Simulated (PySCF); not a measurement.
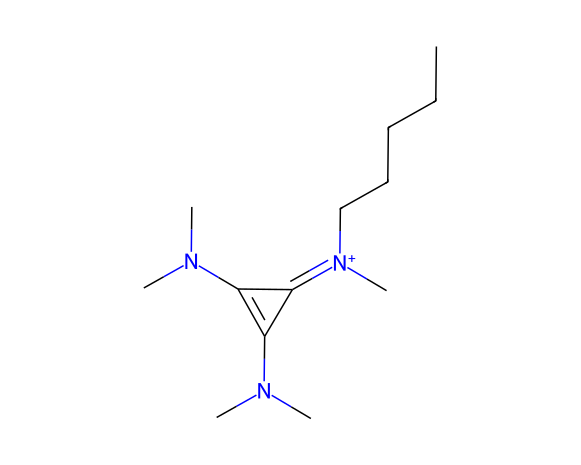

The species has charge +1 and is a spin singlet. The geometry was computed by an optimisation with GFN2-xTB. No frequency run is at hand to confirm it as a minimum. Method: ωB97X-D/6-31G*, gas phase (PySCF 2.14.0). Excitations: vertical, Tamm–Dancoff approximation.

Computed properties:

The species is C13H26N3(+) (`CCCCC[N+](C)=c1c(N(C)C)c1N(C)C`).
- HOMO energy (Kohn–Sham orbital): −10.76 eV
- LUMO energy (Kohn–Sham orbital): −0.68 eV
- HOMO–LUMO gap: 10.08 eV
- mean static polarisability: 160.5 bohr³
- lowest vertical singlet excitation: 6.32 eV
- its oscillator strength: 0.511
- brightest of the 5 lowest singlets: 6.37 eV
- its oscillator strength: 0.61

The PySCF run behind this (42 atoms in its input) took 99 s on one thread of Intel Xeon Platinum 8488C, with a peak memory of 0.6 GiB. The host was shared with other jobs, which can slow a run.
